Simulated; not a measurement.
# The MXene Zr₃N₂O₂ as photoemission might map it

The MXene sheet Zr₃N₂O₂, relaxed in the plane (a = 3.262 Å in the plane). On the left, the states along lines of the zone; on the right, cuts at fixed wave vector, each scaled to its own maximum. Taken from a PBE calculation by the program (a plane-wave cutoff of 420 eV and 12 × 12 × 1 k-points). Zero is the Fermi level.

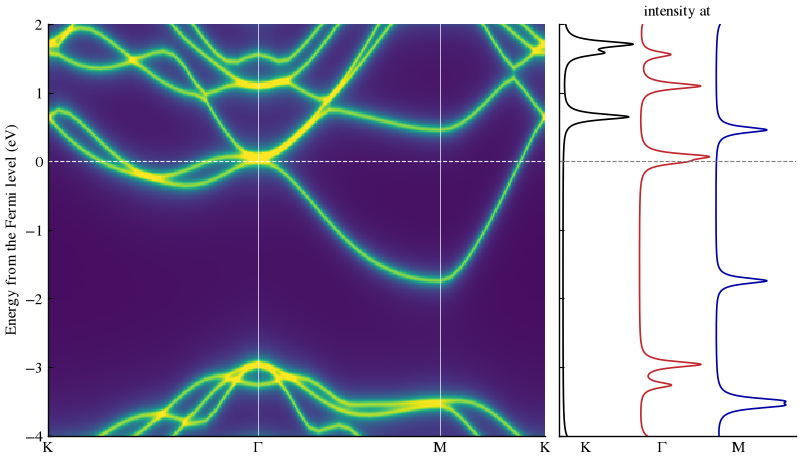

## Read from the plot

1. At which energies does the curve at M peak, counting down from zero?
2. Is this a metal or does it have a gap?

## Answers

1. At −1.74, −3.50 and −3.55 eV.
2. Bands cross the Fermi level on this path, so the sheet is a metal in this calculation.

For this picture levels are drawn 100 meV wide (full width at half height), and joined by number between the computed points, so a crossing can look like a narrow gap; bright means much weight. Intensities here are pure spectral weight; light polarisation and matrix elements would change them. Photoemission itself sees only the part below zero. The run leaves spins out, which could split the bands at the Fermi level. Spin–orbit coupling is left out.

Run time: 8.9 s on 4 threads of Arm Neoverse V1, shared host (SCF, states at listed k-points, fields at the nuclei and DOS, PBE, Zr3N2O2, 7 atoms, k-mesh 12×12×1, cutoff 420 eV).
